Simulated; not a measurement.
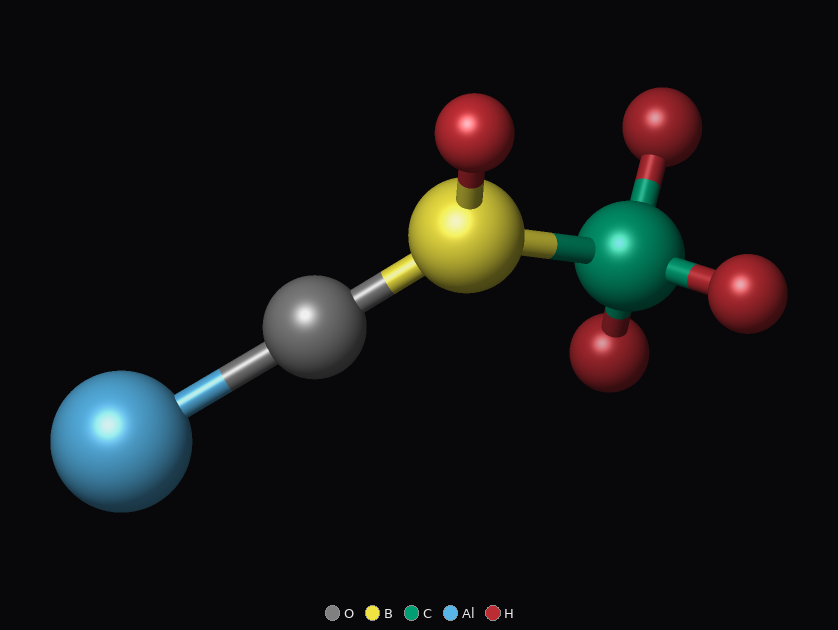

The geometry was computed by an optimisation with PBE0-D4/def2-TZVP. No frequency run is at hand to confirm it as a minimum. Properties computed with RKS PBE0-D4/def2-TZVPP.

What is the HOMO–LUMO gap?

5.55 eV.

Estimate the HOMO energy (Kohn–Sham orbital).

−6.84 eV.

Give the dispersion correction at this level.

−12.2 kJ/mol.

The PBE0-D4/def2-TZVPP run behind this (8 atoms in its input) took 2.9 s of wall time on 2 threads of Arm Neoverse V2. The host was shared, so the time is rough. The program was a development build.
